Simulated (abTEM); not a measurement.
# Electron beams through NiS along [001]

NiS in the hexagonal space group P6₃/mmc; a = 3.467 Å and c = 5.183 Å. A parallel beam of 300 keV electrons enters along [001]; the intensities behind ever thicker crystals come from a multislice simulation (abTEM) with the atoms at rest. Each diffracted beam stands for itself alone; its equivalents by symmetry are as strong.

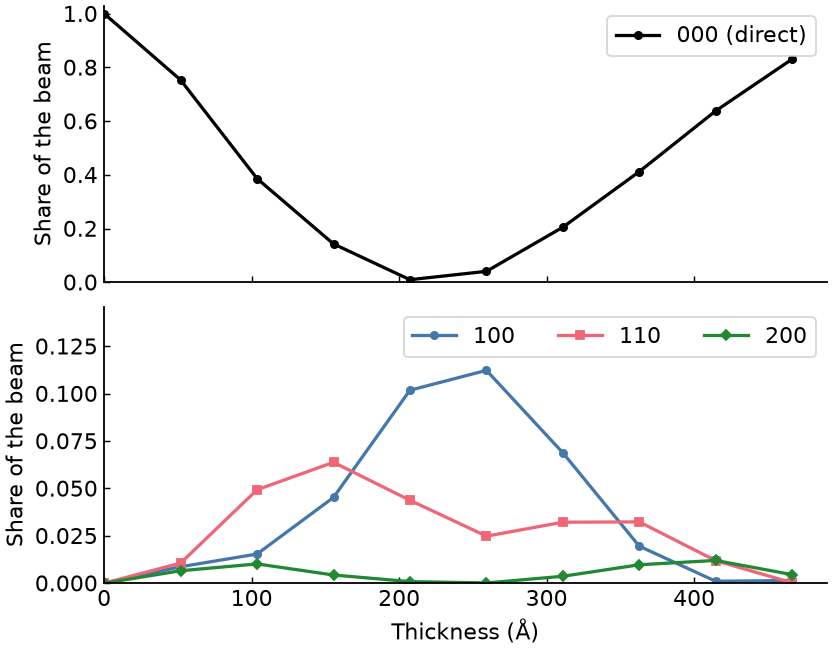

The direct beam falls to 1 % near 207 Å and is back at 83 % near 466 Å. This swing comes from repeated scattering: what leaves the direct beam returns to it further down. The strongest diffracted beam, 100, reaches 11.2 % at 259 Å. The potential includes the change by bonding. With free atoms instead, the largest difference among the thicknesses shown is on 000 at 363 Å: 31.3 instead of 41.2 %.

Run time: 15 s on 1 thread of Arm Neoverse N1, shared host (abTEM, diffraction pattern, NiS).
